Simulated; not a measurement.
# LiZnI3 (model cell, started as cubic perovskite with Zn in the octahedra), mode at Γ of 15.7i cm⁻¹, pattern of space group no. 6: energy from the parent against largest atomic shift, fitted and tested on a withheld row

System: LiZnI3 (model cell, started as cubic perovskite with Zn in the octahedra), mode at Γ of 15.7i cm⁻¹, pattern of space group no. 6, 1 Li, 1 Zn and 3 I in the cell. Cell as run: a = 4.174, b = 7.390, c = 7.390 Å, angles 66.0, 90.0, 90.0°, 5 atoms. From the study “LiZnI3 in Amm2, a phase reached by a soft mode: following an unstable mode”.

Method: DFT PBEsol, scalar-relativistic, plane waves, PAW; PAW set soft_1. Settings shared by all rows: cutoff 420 eV. Each path keeps the symmetry of its pattern, so a lower phase may lie along a pattern not tried. Spin-orbit coupling is left out, which can matter for the heavy elements here. The starting cell was built on a prototype and not taken from a measurement, so the phase need not exist.

The table, with one value held back:

```
largest atomic shift (Å)  energy from the parent (meV/atom)
                       0                              0.000
                    0.04                             -0.054
                    0.08                                  ?
                    0.14                             -0.606
                    0.22                             -1.266
                    0.32                             -1.810
                    0.45                             -0.693
                     0.6                              5.728
```

**Question.** Fit the rows given and predict the energy from the parent at largest atomic shift = 0.08 Å.

**Law.** Measured from the parent, where it is zero, the energy is expanded in even powers of the amplitude, as for a mode whose two signs are alike. In symbols, E = c2 u² + c4 u⁴ + c6 u⁶, with energy from the parent in meV/atom.

**Fit.** Least squares on 6 rows gives c2 = -33.9793, c4 = 166.815 and c6 = -78.4202.

```
largest atomic shift (Å)  computed      fit  computed − fit
                    0.04    -0.054  -0.0539         -0.0001
                    0.14    -0.606  -0.6025         -0.0035
                    0.22    -1.266  -1.2627         -0.0033
                    0.32    -1.810  -1.8145          0.0045
                    0.45    -0.693  -0.6915         -0.0015
                     0.6     5.728   5.7279          0.0001
```

The quadratic term is negative, so the parent is unstable along this mode; the fit's minimum lies at u = 0.332 Å, 1.82 meV/atom down.

**Prediction.** At largest atomic shift = 0.08 Å the law predicts -0.2107 meV/atom. The computed value is -0.212 meV/atom, 0.0013 below the prediction. The row lies between fitted rows, so this is an interpolation. The miss is smaller than the rms residual of the fit, 0.0028.

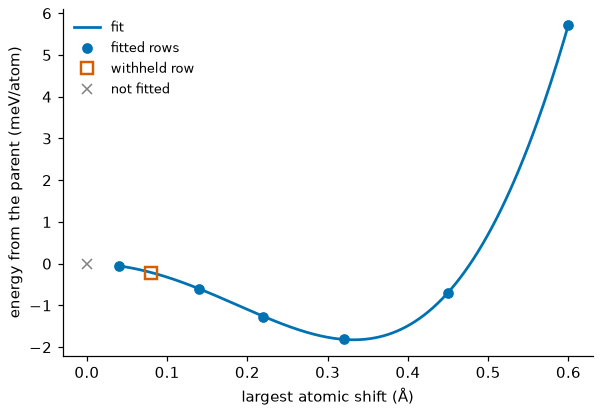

The rows, the fitted law and the withheld row.

Measured cost of this study's runs, whether or not they are used above (PBEsol, LiZnI3, cutoff 420 eV), all on 4 threads of Arm Neoverse V1, shared host:

| run | atoms | k-mesh | q-mesh | runs | wall time |
| --- | --- | --- | --- | --- | --- |
| SCF | 5 | 4×4×4 | – | 1 | 1.7 s |
| cell relaxation | 5 | 6×6×6 | – | 6 | 5.7 s to 6.2 min each |
| SCF | 5 | 6×6×6 | – | 26 | 2.7 to 12 s each |
| DFPT phonons | 5 | 6×6×6 | – | 2 | 64 s to 6 min each |
| DFPT phonons | 5 | 6×6×6 | 2×2×2 | 1 | 5.2 min |
| cell relaxation | 5 | 6×4×4 | – | 1 | 25 s |
| DFPT phonons | 5 | 6×4×4 | – | 1 | 4.5 min |
| SCF | 10 | 6×6×6 | – | 25 | 10 to 29 s each |
| cell relaxation | 10 | 6×6×6 | – | 5 | 40 s to 6.8 min each |
| DFPT phonons | 10 | 6×6×6 | – | 2 | 21 to 23 min each |
| cell relaxation | 10 | 4×4×4 | – | 1 | 22 s |
| DFPT phonons | 10 | 4×4×4 | – | 1 | 11 min |
| SCF | 5 | 6×4×4 | – | 8 | 6 to 8.4 s each |

[Logs are printed without paths, hosts, clocks, repeated set-up lines and the standing remarks that a program may print on its own settings, such as how far it seeks lower states.]

[Hosts, paths, dates, database ids (printed as entryN), source tags and the programs' standing remarks are cut or masked in the printed files.]
